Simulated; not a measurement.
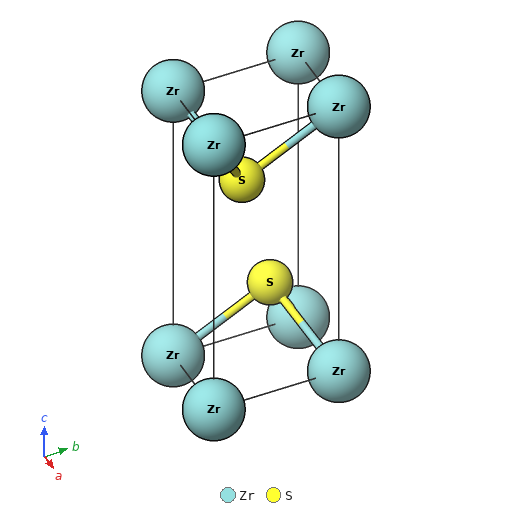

System: ZrS₂, space group P-3m1 (No. 164) (cell built by us, not taken from a database). The picture shows the cell.

Starting cell:
```xyz
3
Lattice="3.6377 0.0000 0.0000 -1.8188 3.1503 0.0000 0.0000 0.0000 5.8861" Properties=species:S:1:pos:R:3 pbc="T T T"
Zr    0.0000    0.0000    0.0000
S     0.0000    2.1002    1.4593
S     1.8188    1.0501    4.4268
```

Method: Born effective charges by linear response at the zone centre, in units of the proton charge, Cartesian axes of the given cell; DFT, r2SCAN, plane waves, PAW. Level: r2SCAN, no spin polarisation.

```csv
setting,value
periodic directions,3
potentials,PAW
wave cutoff,500 eV
k mesh,6×6×4
```

Predict the mean Born effective charge of each atom. The cases: Zr; S 1; S 2.

The largest in size is that of Zr, 5.16 e, and the charges add up to 0.00 e. Zr is the most anisotropic: its diagonal components run from 2.00 to 6.74 e.

```
atom  mean Born effective charge (e)  Born charge xx (e)  Born charge zz (e)
  Zr                            5.16               6.743               2.002
 S 1                           -2.58              -3.371              -1.001
 S 2                           -2.58              -3.371              -1.001
```

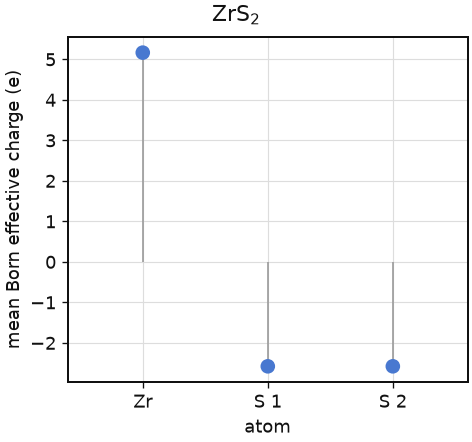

Run time: the run behind this (3 atoms in its input) took 2.5 min on 2 threads of AMD EPYC 7R13 (Zen 3), with a peak memory of 2 GiB. Command: `dft run input.yaml --threads 2 --pin off --max-ram 20275MiB --backend cpu --events-out ev --progress --plain --runs-dir out`. The host was shared, so the time is rough. The program was a development build.
